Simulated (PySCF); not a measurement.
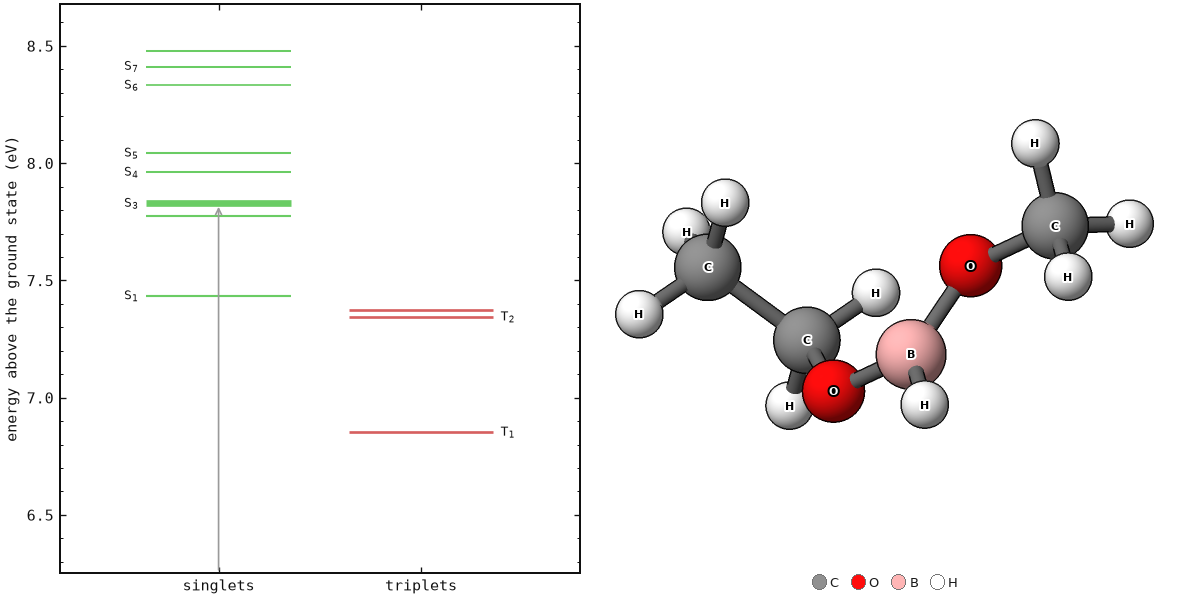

State diagram of C₃H₉BO₂, SMILES CCOBOC. Vertical TDDFT excitations, B3LYP/def2-SVPD, PySCF, at a GFN2-xTB geometry (no frequency check), gas phase. Triplets in the Tamm-Dancoff approximation; only the lowest 8 singlets and 3 triplets were computed. Thicker singlet lines are brighter; the arrow marks the brightest. S0, at zero, lies below the range drawn.

Question: What is the vertical gap between S1 and T1?

Answer: 0.58 eV: S1 at 7.43 eV, T1 at 6.85 eV.

Question: What are the energy, strength and character of the state that the arrow marks?

Answer: S3 at 7.83 eV (158 nm), f = 0.155, mainly HOMO → LUMO+1 (78 %) (S2 lies within 0.06 eV, too close to order).

Question: What character does the calculation give T1?

Answer: Mainly HOMO → LUMO+1 (91 %).

Known limits of this run: states above the negative HOMO energy depend on the basis; the tight-binding geometry is rougher than a DFT one and adds to the error; one conformer of a flexible molecule; core orbitals are frozen in the response.

Time and hardware: the TDDFT B3LYP/def2-SVPD run behind this (15 atoms in its input) took 32 s of wall time on one thread of Arm Neoverse V1, with a peak memory of 0.71 GiB. The host was shared, so the time is rough.
